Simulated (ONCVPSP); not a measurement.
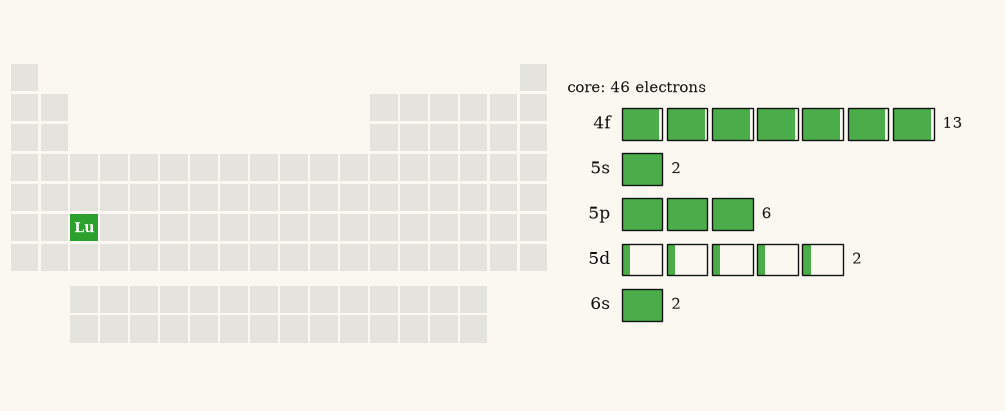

*Left, the place of lutetium in the periodic table; right, the valence shells of the reference configuration: a box for each of the 2l + 1 orbitals, shaded by the share of the shell that is filled, with the electron count at the right.*

## Pseudopotential generation for Lu

- system: lutetium (Lu, Z = 71), core [Kr] 4d10, reference valence 4f13 5s2 5p6 5d2 6s2, valence charge 25.
- method: ONCV potential, PBE, scalar-relativistic, made with ONCVPSP 4.0.1

Input file:
```
# ATOM AND REFERENCE CONFIGURATION
# atsym  z   nc   nv     iexc    psfile
  Lu 71.00    9    5        4      upf
#
#   n    l    f
    1    0    2.00
    2    0    2.00
    2    1    6.00
    3    0    2.00
    3    1    6.00
    3    2   10.00
    4    0    2.00
    4    1    6.00
    4    2   10.00
    4    3   13.00
    5    0    2.00
    5    1    6.00
    5    2    2.00
    6    0    2.00
#
# PSEUDOPOTENTIAL AND OPTIMIZATION
# lmax
    3
#
#   l,   rc,      ep,       ncon, nbas, qcut
    0    1.90    0.00    4    8    7.50
    1    1.65    0.00    4    9    6.60
    2    2.65    0.00    5   10    6.50
    3    0.75    0.00    5    9   24.50
#
# LOCAL POTENTIAL
# lloc, lpopt,  rc(5),   dvloc0
    4    2    0.70    6.00
#
# VANDERBILT-KLEINMAN-BYLANDER PROJECTORs
# l, nproj, debl
    0    2    1.70
    1    2    3.30
    2    2    0.60
    3    2    2.20
#
# MODEL CORE CHARGE
# icmod, fcfact, rcfact
    3    4.75    1.75
#
# LOG DERIVATIVE ANALYSIS
# epsh1, epsh2, depsh
   -4.00    5.00    0.02
#
# OUTPUT GRID
# rlmax, drl
    6.00    0.01
#
# TEST CONFIGURATIONS
# ncnf
    4
# nvcnf
#   n    l    f
    5
    4    3   14.00
    5    0    2.00
    5    1    6.00
    5    2    1.00
    6    0    2.00
#
    5
    4    3   14.00
    5    0    2.00
    5    1    6.00
    5    2    1.00
    6    0    1.00
#
    5
    4    3   14.00
    5    0    2.00
    5    1    6.00
    5    2    1.00
    6    0    0.00
#
    5
    4    3   14.00
    5    0    2.00
    5    1    5.00
    5    2    1.00
    6    0    2.00
#
```

Hardware: 1 CPU thread, shared host.

Launched with:
```bash
oncvpsp.x < Lu.dat > Lu.out
```

Log (extracts):
```
ONCVPSP  (Optimized Norm-Conservinng Vanderbilt PSeudopotential)
scalar-relativistic version 4.0.1

#   n    l    f        energy (Ha)
    1    0    2.00    -2.3245446E+03
    2    0    2.00    -3.9593986E+02
    2    1    6.00    -3.4832189E+02
    3    0    2.00    -8.9993491E+01
    3    1    6.00    -7.5706899E+01
    3    2   10.00    -5.8565594E+01
    4    0    2.00    -1.8164969E+01
    4    1    6.00    -1.3471387E+01
    4    2   10.00    -7.3511385E+00
    4    3   13.00    -6.1671373E-01
    5    0    2.00    -2.3951040E+00
    5    1    6.00    -1.2812491E+00
    5    2    2.00    -1.0298432E-01
    6    0    2.00    -1.8407005E-01

Reference configufation results
  iterations    34
  all-electron total energy (Ha)   -1.45629428D+04

Begin loop to  construct optimized pseudo wave functions
and semi-local pseudopoentials for all angular momenta

Calculating optimized projector #   1

 for l=   0

    Fraction of norm inside rc  0.957827
    Optimizing pswf for qcut=   7.49 a_B^-1,  ecut=  28.09 Ha
    Residual kinetic energy error=  9.72D-08 Ha

    Energy error per electron        Cutoff
         Ha          eV             Ha
         0.01000     0.27211       13.22
         0.00100     0.02721       17.57
         0.00010     0.00272       21.00
         0.00001     0.00027       23.57

Calculating optimized projector #   2

 for l=   0

    Fraction of norm inside rc  0.064380
    Optimizing pswf for qcut=   7.49 a_B^-1,  ecut=  28.09 Ha
    Residual kinetic energy error=  1.50D-07 Ha

    Energy error per electron        Cutoff
         Ha          eV             Ha
         0.01000     0.27211       10.07
         0.00100     0.02721       15.87
         0.00010     0.00272       20.08
         0.00001     0.00027       23.32

   Wellstate for l =  1  n =  7
     eigenvalue =   2.0188
     asymptotic potential =   2.5188
     half-point radius =  3.4061

Calculating optimized projector #   1

 for l=   1

    Fraction of norm inside rc  0.759156
    Optimizing pswf for qcut=   6.60 a_B^-1,  ecut=  21.76 Ha
    Residual kinetic energy error=  1.01D-04 Ha

    Energy error per electron        Cutoff
         Ha          eV             Ha
         0.01000     0.27211        7.51
         0.00100     0.02721       16.92
         0.00010     0.00272       22.64
         0.00001     0.00027       92.80

Calculating optimized projector #   2

 for l=   1

    Fraction of norm inside rc  0.079598
    Optimizing pswf for qcut=   6.60 a_B^-1,  ecut=  21.76 Ha
    Residual kinetic energy error=  2.62D-04 Ha

    Energy error per electron        Cutoff
         Ha          eV             Ha
         0.01000     0.27211        7.78
         0.00100     0.02721       18.57
         0.00010     0.00272       30.73
         0.00001     0.00027      105.67

   Wellstate for l =  2  n =  6
     eigenvalue =   0.4970
     asymptotic potential =   0.9970
     half-point radius =  4.9453

Calculating optimized projector #   1

 for l=   2

    Fraction of norm inside rc  0.640591
    Optimizing pswf for qcut=   6.49 a_B^-1,  ecut=  21.08 Ha
    Residual kinetic energy error=  5.44D-09 Ha

    Energy error per electron        Cutoff
         Ha          eV             Ha
         0.01000     0.27211        8.28
         0.00100     0.02721       11.31
         0.00010     0.00272       13.93
         0.00001     0.00027       16.11

Calculating optimized projector #   2

 for l=   2

    Fraction of norm inside rc  0.217711
    Optimizing pswf for qcut=   6.49 a_B^-1,  ecut=  21.08 Ha
    Residual kinetic energy error=  1.73D-08 Ha

    Energy error per electron        Cutoff
         Ha          eV             Ha
         0.01000     0.27211        8.48
         0.00100     0.02721       11.61
         0.00010     0.00272       14.33
         0.00001     0.00027       16.56

   Wellstate for l =  3  n =  5
     eigenvalue =   1.5833
     asymptotic potential =   2.0833
     half-point radius =  2.6017

Calculating optimized projector #   1

 for l=   3

    Fraction of norm inside rc  0.666067
    Optimizing pswf for qcut=  24.50 a_B^-1,  ecut= 300.07 Ha
    Residual kinetic energy error=  9.21D-06 Ha

    Energy error per electron        Cutoff
         Ha          eV             Ha
         0.01000     0.27211      221.68
         0.00100     0.02721      252.97
         0.00010     0.00272      276.81
         0.00001     0.00027      299.16

Calculating optimized projector #   2

 for l=   3

    Fraction of norm inside rc  0.053532
    Optimizing pswf for qcut=  24.50 a_B^-1,  ecut= 300.07 Ha
    Residual kinetic energy error=  2.05D-06 Ha

    Energy error per electron        Cutoff
         Ha          eV             Ha
         0.01000     0.27211      189.57
         0.00100     0.02721      230.29
         0.00010     0.00272      261.41
         0.00001     0.00027      285.11

Construct Vanderbilt / Kleinmman-Bylander projectors

B matrix Hermiticity error, ll=   0
   1   2    2.4113E-04

  Orthonormal projector coefficients  1.6879E+01  1.7349E+00

B matrix Hermiticity error, ll=   1
   1   2   -4.4212E-04

  Orthonormal projector coefficients  1.4004E+01  1.6926E+00

B matrix Hermiticity error, ll=   2
   1   2    4.4162E-05

  Orthonormal projector coefficients  8.9175E+00  8.5441E-01

B matrix Hermiticity error, ll=   3
   1   2    6.5632E-04

  Orthonormal projector coefficients -6.4577E+01 -1.7016E+01

Model core correction analysis
  based on d2Exc/dn_idn_j

d2excae - all-electron derivatives

   -2.257831D-02   -1.176007D-02   -8.443594D-03   -2.550585D-03
   -9.176030D-04
   -1.175990D-02   -2.750198D-02   -2.402935D-02   -8.669631D-03
   -1.532543D-03
   -8.443458D-03   -2.402932D-02   -2.449537D-02   -1.249527D-02
   -2.682640D-03
   -2.550531D-03   -8.669546D-03   -1.249523D-02   -1.776730D-02
   -1.543816D-02
   -9.175505D-04   -1.532334D-03   -2.682110D-03   -1.543519D-02
   -2.503424D-02

d2excps - pseudofunction derivatives with no core correction

   -4.468282D-02   -1.786689D-02   -1.097133D-02   -2.676519D-03
   -1.415380D-03
   -1.786684D-02   -2.663000D-02   -2.377188D-02   -8.801640D-03
   -1.550411D-03
   -1.097124D-02   -2.377182D-02   -2.466510D-02   -1.270216D-02
   -2.713602D-03
   -2.676469D-03   -8.801558D-03   -1.270213D-02   -1.790093D-02
   -1.546322D-02
   -1.415343D-03   -1.550209D-03   -2.713073D-03   -1.546026D-02
   -2.503706D-02

rms 2nd derivative error    4.806527E-03

rmatch, rhocmatch    0.7231   32.9883

Teter function model core charge with specified parameters

d2excps - pseudofunction derivatives with core correction

   -2.738951D-02   -1.055134D-02   -6.929579D-03   -2.054714D-03
   -8.687352D-04
   -1.055133D-02   -1.705634D-02   -1.658216D-02   -7.196987D-03
   -1.077497D-03
   -6.929532D-03   -1.658209D-02   -1.875050D-02   -1.110873D-02
   -2.414820D-03
   -2.054675D-03   -7.196879D-03   -1.110861D-02   -1.722613D-02
   -1.537417D-02
   -8.686825D-04   -1.077280D-03   -2.414283D-03   -1.537121D-02
   -2.497443D-02

rms 2nd derivative error    3.424803E-03

Pseudoatom total energy -275.361839

Diagnostic tests using Vanderbilt-Kleinman-Bylander pseudopotentials
  1 or more projectors used as specified by nproj input data

   l    rcore       rmatch      e in        delta e   norm test  slope test

   0   1.9058527   1.9637186  -2.3951040  -0.0000013   1.0001473   1.0001362
   0   1.9058527   1.9637186  -0.1840700   0.0000031   1.0000286   1.0000165

   1   1.6509648   1.7010916  -1.2812491  -0.0000075   1.0001144   1.0001294
   1   1.6509648   1.7010916   2.0187509   0.0000509   1.0004401   1.0004401

   2   2.6642579   2.7451505  -0.1029843   0.0000005   1.0000402   1.0000465
   2   2.6642579   2.7451505   0.4970157   0.0000031   1.0001460   1.0001460

   3   0.7540538   0.7769485  -0.6167137   0.0001610   1.0004955   1.0003685
   3   0.7540538   0.7769485   1.5832863  -0.0000559   1.0009093   1.0009093

 Testing for bound ghosts
   n   l    E NL Schr. Eq   E Basis Diag.   E Cutoff

   1   0       -2.395105       -2.394975     72.87
       0                       -0.864992     72.87  WARNING - GHOST(-)
   2   0       -0.184067       -0.146993     72.87

   2   1       -1.281257       -1.281167    145.10

   3   2       -0.102984       -0.101627     78.05

   4   3       -0.616553       -0.597545    867.56

 Testing for highly-localized positive-energy ghosts
       l    <radius>/rc     E Basis Diag.   E Cutoff

       1        0.774955        7.093264    145.10  WARNING - GHOST(+)

Test configuration 0

   n   l     f        eae           eps        diff
   1   0  2.0000-2324.54457584
   2   0  2.0000 -395.93985779
   2   1  6.0000 -348.32189495
   3   0  2.0000  -89.99349107
   3   1  6.0000  -75.70689899
   3   2 10.0000  -58.56559422
   4   0  2.0000  -18.16496856
   4   1  6.0000  -13.47138745
   4   2 10.0000   -7.35113846
   4   3 13.0000   -0.61671373   -0.61655270    1.61D-04
   5   0  2.0000   -2.39510397   -2.39510530   -1.33D-06
   5   1  6.0000   -1.28124914   -1.28125667   -7.52D-06
   5   2  2.0000   -0.10298432   -0.10298384    4.75D-07
   6   0  2.0000   -0.18407005   -0.18406699    3.06D-06

    Total energies and differences
      AE_ref= -1.45629428D+04  AE_tst= -1.45629428D+04  dif=  0.00D+00
      PS_ref= -2.75361839D+02  PS_tst= -2.75361839D+02  dif=  1.48D-12
      PSP excitation error= -1.48D-12

Test configuration 1

   n   l     f        eae           eps        diff
   1   0  2.0000-2324.26820613
   2   0  2.0000 -395.64221708
   2   1  6.0000 -348.02734846
   3   0  2.0000  -89.66179606
   3   1  6.0000  -75.37577554
   3   2 10.0000  -58.23778677
   4   0  2.0000  -17.84942303
   4   1  6.0000  -13.16281919
   4   2 10.0000   -7.05274527
   4   3 14.0000   -0.35366993   -0.34611983    7.55D-03
   5   0  2.0000   -2.24388440   -2.23637734    7.51D-03
   5   1  6.0000   -1.16354316   -1.16406107   -5.18D-04
   5   2  1.0000   -0.06429442   -0.06592304   -1.63D-03
   6   0  2.0000   -0.17122821   -0.17025037    9.78D-04

    Total energies and differences
      AE_ref= -1.45629428D+04  AE_tst= -1.45633443D+04  dif= -4.02D-01
      PS_ref= -2.75361839D+02  PS_tst= -2.75756331D+02  dif= -3.94D-01
      PSP excitation error= -7.01D-03

Test configuration 2

   n   l     f        eae           eps        diff
   1   0  2.0000-2324.51635311
   2   0  2.0000 -395.88900639
   2   1  6.0000 -348.27421229
   3   0  2.0000  -89.90819034
   3   1  6.0000  -75.62217856
   3   2 10.0000  -58.48417305
   4   0  2.0000  -18.09594391
   4   1  6.0000  -13.40936529
   4   2 10.0000   -7.29926503
   4   3 14.0000   -0.60010037   -0.59381886    6.28D-03
   5   0  2.0000   -2.49061525   -2.48333559    7.28D-03
   5   1  6.0000   -1.41031480   -1.41082662   -5.12D-04
   5   2  1.0000   -0.28920603   -0.29126414   -2.06D-03
   6   0  1.0000   -0.37522948   -0.37421598    1.01D-03

    Total energies and differences
      AE_ref= -1.45629428D+04  AE_tst= -1.45630736D+04  dif= -1.31D-01
      PS_ref= -2.75361839D+02  PS_tst= -2.75486534D+02  dif= -1.25D-01
      PSP excitation error= -6.10D-03

Test configuration 3

   n   l     f        eae           eps        diff
   1   0  2.0000-2324.81237825
   2   0  2.0000 -396.18303970
   2   1  6.0000 -348.56837581
   3   0  2.0000  -90.20111884
   3   1  6.0000  -75.91512588
   3   2 10.0000  -58.77716856
   4   0  2.0000  -18.38923957
   4   1  6.0000  -13.70277486
   4   2 10.0000   -7.59274822
   4   3 14.0000   -0.89339711   -0.88836664    5.03D-03
   5   0  2.0000   -2.78461510   -2.77736409    7.25D-03
   5   1  6.0000   -1.70270275   -1.70306120   -3.58D-04
   5   2  1.0000   -0.55354634   -0.55592610   -2.38D-03

    Total energies and differences
      AE_ref= -1.45629428D+04  AE_tst= -1.45625856D+04  dif=  3.57D-01
      PS_ref= -2.75361839D+02  PS_tst= -2.74999412D+02  dif=  3.62D-01
      PSP excitation error= -5.23D-03

Test configuration 4

   n   l     f        eae           eps        diff
   1   0  2.0000-2324.73790108
   2   0  2.0000 -396.09747321
   2   1  6.0000 -348.48428128
   3   0  2.0000  -90.10481762
   3   1  6.0000  -75.81906235
   3   2 10.0000  -58.68175450
   4   0  2.0000  -18.29633073
   4   1  6.0000  -13.61119314
   4   2 10.0000   -7.50246349
   4   3 14.0000   -0.79894591   -0.79157432    7.37D-03
   5   0  2.0000   -2.67842239   -2.67457146    3.85D-03
   5   1  5.0000   -1.57777544   -1.58196703   -4.19D-03
   5   2  1.0000   -0.38754754   -0.39148171   -3.93D-03
   6   0  2.0000   -0.42872698   -0.42766537    1.06D-03

    Total energies and differences
      AE_ref= -1.45629428D+04  AE_tst= -1.45619830D+04  dif=  9.60D-01
      PS_ref= -2.75361839D+02  PS_tst= -2.74391267D+02  dif=  9.71D-01
      PSP excitation error= -1.08D-02
```

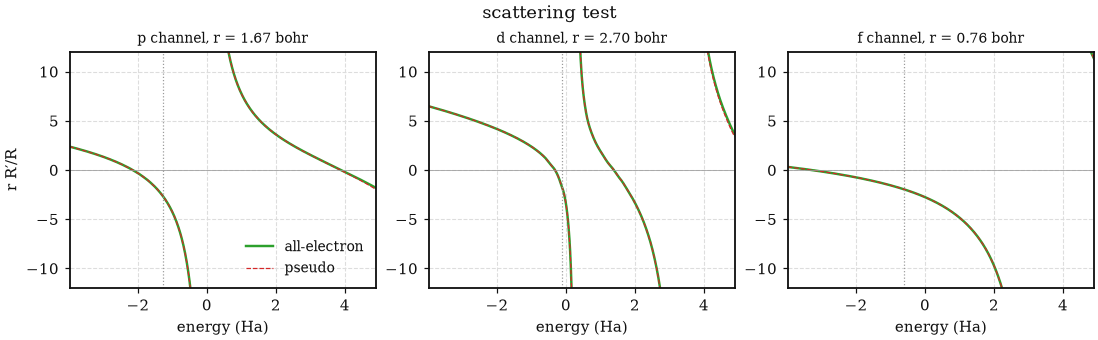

*Logarithmic derivatives r R′/R at the test radius against energy, all-electron atom (solid) and pseudo-atom (dashed). Here R(r) is the radial function. The dotted line marks the reference energy of the channel. Not drawn: s: not judged, the stored energies step over a narrow level.*

- Zeros of the logarithmic derivative: p: all-electron -2.2 and 3.9 Ha, pseudo -2.2 and 3.9 Ha; d: all-electron -0.3 and 1.4 Ha, pseudo -0.3 and 1.4 Ha; f: all-electron -3.3 Ha, pseudo -3.3 Ha.
- Poles, where the radial function vanishes at the test radius: p: all-electron at -0.0 Ha, pseudo at -0.0 Ha; d: all-electron at 0.3 and 3.4 Ha, pseudo at 0.3 and 3.4 Ha; f: all-electron at 3.4 Ha, pseudo at 3.4 Ha. The potential isn't sound: its ghost test gives GHOST(-) flagged for s at -23.5 eV; GHOST(+) flagged for p at 193.0 eV.

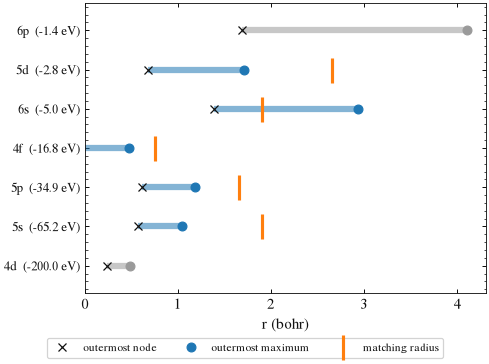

*Outer shells of the all-electron reference atom: each bar runs from the outermost node (or the nucleus) to the outermost maximum of u(r); the tick is the radius chosen for the pseudo-wave. Shells without a tick have no pseudo-wave of their own. Levels, nodes and maxima are from ld1.x, scalar-relativistic.*

- Radii against the shells: 5s: 1.90 bohr, outside the maximum; 5p: 1.65 bohr, outside the maximum; 4f: 0.75 bohr, outside the maximum; 6s: 1.90 bohr, between node and maximum; 5d: 2.65 bohr, outside the maximum.

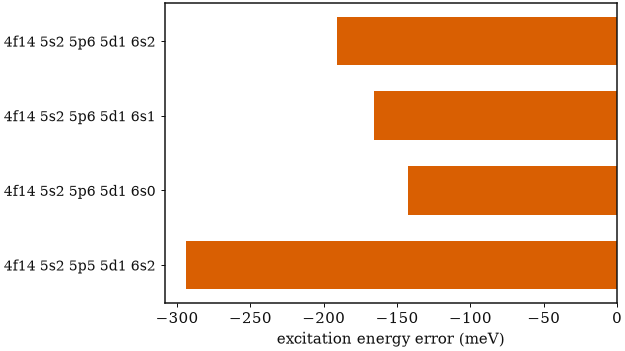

*Errors, all-electron minus pseudo, of the energies of valence configurations relative to the unpolarised reference 4f13 5s2 5p6 5d2 6s2.*

- Worst configuration: 4f14 5s2 5p5 5d1 6s2 (charge +1): the error is -294 meV on an all-electron energy of +26.12 eV relative to the reference, or 1.1 %.
- Configurations within 10 meV and within 50 meV: 0 and 0 of 4.

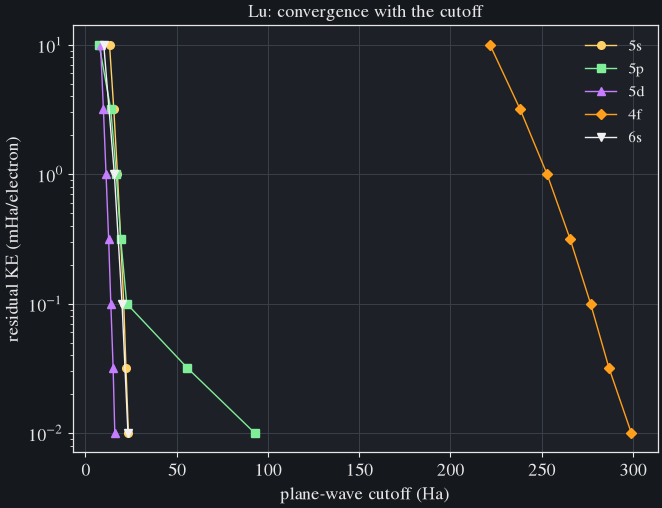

*Residual kinetic energy of the pseudo-waves (the first of each channel, and further valence shells) beyond the plane-wave cutoff, as the generator prints it.*

- Hardest wave at 1 mHa per electron: 4f, with rc = 0.75 bohr and qcut = 24.5 1/bohr. The optimisation minimises, but can't always remove, the kinetic energy above qcut²/2 = 300.1 Ha, and a larger rc would as a rule soften the wave at some cost in transferability.
- Cutoffs for the occupied states: 253 Ha for 1 mHa and 277 Ha for 0.1 mHa per electron. The first is set by 4f.
- Cutoffs for 1 mHa per electron: 4f: 253 Ha; 5s: 18 Ha; 5p: 17 Ha; 6s: 16 Ha; 5d: 11 Ha.

Summary:

- outcome: generated, with a ghost state
- cutoffs needed: 253 Ha and 277 Ha (the cutoffs at which the residual kinetic energy of the hardest occupied pseudo-wave falls to 1 and 0.1 mHa per electron)
- ghost test: GHOST(-) flagged for s at -23.5 eV; GHOST(+) flagged for p at 193.0 eV
- largest excitation error: -294 meV (all-electron minus pseudo) for 4f14 5s2 5p5 5d1 6s2, out of 4 test configurations
- rms error of d²Exc/dni dnj: 4.81 mHa without and 3.42 mHa with the model core
- range over which the phases arctan(r R′/R) at the test radius agree within 0.05 rad (a looser test near the poles than one of phase shifts): p: over the whole range computed; d: over the whole range computed; f: over the whole range computed; s: not judged, the stored energies step over a narrow level
- wall time: 6.7 s

Notes:

The potential has a bound ghost state, so it can't be used as it stands.
